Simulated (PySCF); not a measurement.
Input file:

```
{"job": {"kind": "uv", "xc": "wB97X-D", "basis": "def2-SVPD", "nstates": 8, "ntriplets": 3}, "charge": 0, "multiplicity": 1}
Si     1.726139    -0.237870    -0.239400
S      0.172756     1.149195    -0.845998
Si    -1.613002     0.424975     0.061266
Br    -2.028546    -1.687645    -0.454587
Br    -1.509568     0.495709     2.271228
H      1.404404    -1.509904    -0.870936
H      1.671393    -0.309844     1.214399
H      2.894991     0.433768    -0.771296
H     -2.705007     1.247611    -0.389855
```

Launched as:

```sh
OMP_NUM_THREADS=1 python probes_run.py task.json out
```

Geometry: GFN2-xTB.

Theory: PySCF, wB97X-D/def2-SVPD, SCF density, gas phase.

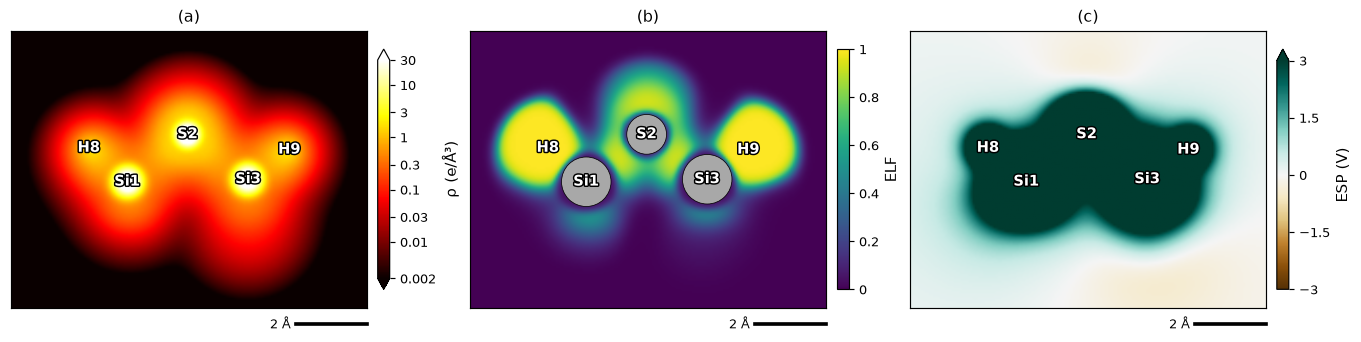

Br2H4SSi2 (SMILES [SiH3]S[SiH](Br)Br). (a) electron density; (b) electron localisation function; (c) molecular electrostatic potential on the plane of atoms Si1, S2 and Si3. Grey discs cover the atomic cores in the ELF map.

Q: Describe what can be read from this map.

A:
- The section cuts through Si, S and H sites.
- Si–S (2.13 Å): the density is about 0.83 e/Å³ at the midpoint; the ELF peaks at about 0.90 between the atoms; localised, covalent bonding.
- Si–H (1.44 Å): ρ is about 0.85 e/Å³ halfway; the ELF climbs to about 1 towards the hydrogen, as it does in any bond to H.
- The ELF also peaks beside S2, away from the bonds: lone-pair regions.
- Outside the dense part of the molecule the potential is most negative (−0.4 V) near Br4, which lies off the plane.

Timing: the TDDFT wB97X-D/def2-SVPD run behind this (9 atoms in its input) took 51 s (wall time) on one thread of Arm Neoverse V1, with a peak memory of 0.84 GiB. The host was shared with other jobs.
